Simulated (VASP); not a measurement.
Ge (cell with a defect)

Input

```
SYSTEM = Ge
PREC = Accurate
ENCUT = 520
EDIFF = 1E-6
ISMEAR = -1
SIGMA = 0.15
LREAL = Auto
LASPH = .TRUE.
NELM = 100
ALGO = Fast
ISIF = 2
LWAVE = .FALSE.
LCHARG = .TRUE.
GGA = PS
LELF = .TRUE.
LVHAR = .TRUE.
NBANDS = 133
```

Launched as:

```sh
cat potpaw_PBE.64/Ge_d/POTCAR > POTCAR
mpirun -np 1 vasp_std > vasp.out
```

Not relaxed (largest force 1.6 eV/Å).

Computed with Kohn-Sham DFT of a periodic cell, PBEsol, VASP PAW PBE potentials, recommended (VASP 6.6.1).

### What can the converged valence pseudo-density and electron localisation function tell about the bonding?

Ge–Ge (2.40 Å): the density is about 0.49 e/Å³ at the midpoint; the ELF peaks at about 0.65 between the atoms.
Ge–Ge (2.46 Å): ρ at the midpoint is about 0.45 e/Å³; the ELF peaks at about 0.60 between the atoms.
Ge–Ge (2.50 Å): ρ at the midpoint is about 0.44 e/Å³; the ELF peaks at about 0.65 between the atoms.

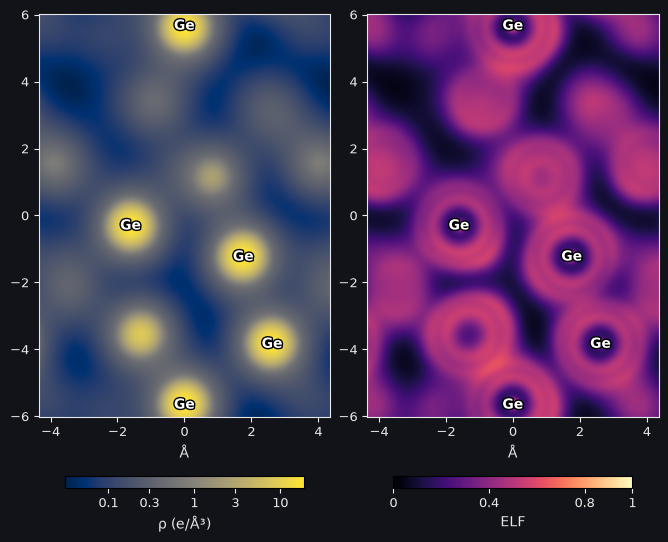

Computed valence pseudo-density and electron localisation function on the (11̄0) plane of the calculation cell, in this order. Atoms just off the plane (Ge, 0.4 Å away) can leave unmarked features too.

Run time: the PBEsol single point behind this (17 atoms in its input) took 8.6 min of wall time on one MPI rank of Intel Xeon 6975P-C (Granite Rapids). The host was shared, so the time is rough.
